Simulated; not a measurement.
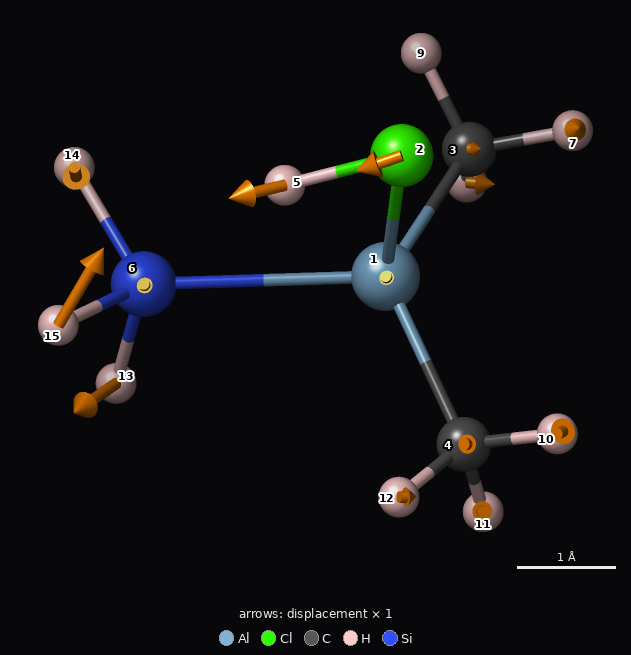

A constrained relaxation of C2H10AlClSi. The starting structure is drawn; orange arrows show the displacements, at their true length. The two geometries are superimposed by the best rigid fit.

A ball-and-stick model, seen at a tilt.

The reaction that was planned forms Al1–Si6, Cl2–H5 and breaks Al1–Cl2, H5–Si6 (atoms numbered from 1 in input order).

These are results of an electronic-structure code, RKS PBE0-D4/def2-SVP, not measurements. (held fixed: the distance between atoms 1 (Al) and 6 (Si), the distance between atoms 2 (Cl) and 5 (H), the distance between atoms 1 (Al) and 2 (Cl), the distance between atoms 5 (H) and 6 (Si), counting from 1; force threshold 0.04 eV/Å; at most 150 steps)

Q: What did the optimiser do to the structure, and how much energy did it gain?

A: The energy falls by 7.39 kcal/mol in 13 accepted moves (14 points after the start). Largest force component left free by the constraints: 0.51 eV/Å at the start, 0.014 eV/Å at the end. The line search rejected the trial step at point 4 of the run, counted from 0. The forces were under the threshold at step 3 (counted from 0), but the run went on from there. The largest move after the best rigid fit is that of an H atom, 0.94 Å. Largest moves by element: H 0.94 Å, Cl 0.50 Å, C 0.19 Å, Si 0.14 Å, Al 0.12 Å. Some distances before and after: H–Si 1.483 → 1.551 Å, Al–C 1.995 → 1.964 Å, H–Si 1.480 → 1.501 Å, C–H 1.097 → 1.103 Å. Among the angles between lasting bonds that change: Al–Cl–H 59.0° → 85.4°, Al–Si–H 122.7° → 101.1°, Al–Si–H 105.4° → 122.1°. Among other motions, groups turn about Al–Si by about 35°. The run took 26 s on 8 threads of Arm Neoverse V2, with other jobs on the host.
